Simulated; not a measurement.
# The band structure of HfSeS

A single layer of HfSeS with a hexagonal cell, 3.0 Å from its lowest to its highest nuclei; a = 3.681 Å in the plane. The plot shows bands calculated with the PBE functional (a plane-wave cutoff of 420 eV and 6 × 6 × 1 k-points). Dots are the computed points. Zero is the top of the valence band.

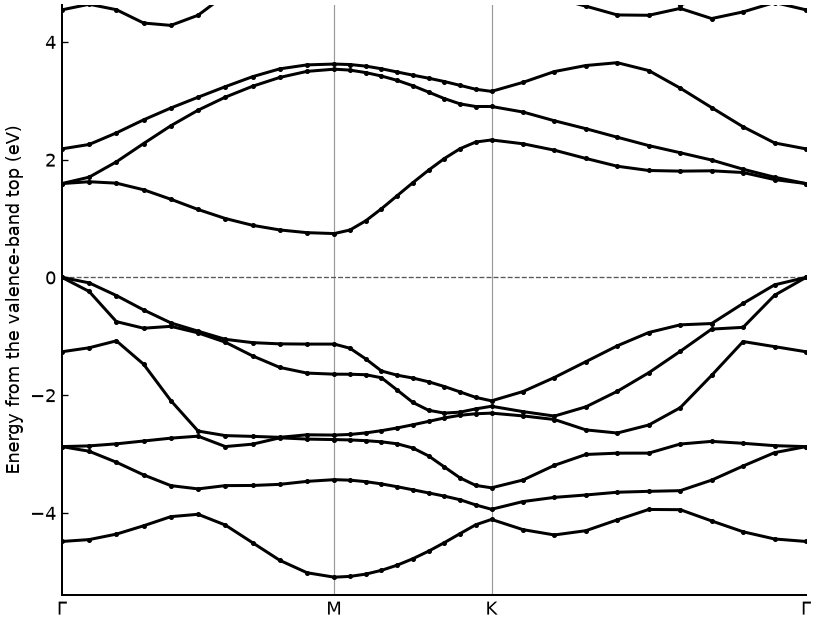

On the lines shown, the highest filled state is at Γ, the lowest empty one at M. That makes an indirect gap of 0.74 eV. Vertical transitions start at 1.59 eV, at Γ. The top valence bands (6 of them) reach down to −5.1 eV. Spin–orbit coupling is left out.

Cost of the run (SCF and bands, PBE, HfSeS, 3 atoms, k-mesh 6×6×1, cutoff 420 eV): 7 s of wall time on 4 threads of Arm Neoverse V1, shared host.
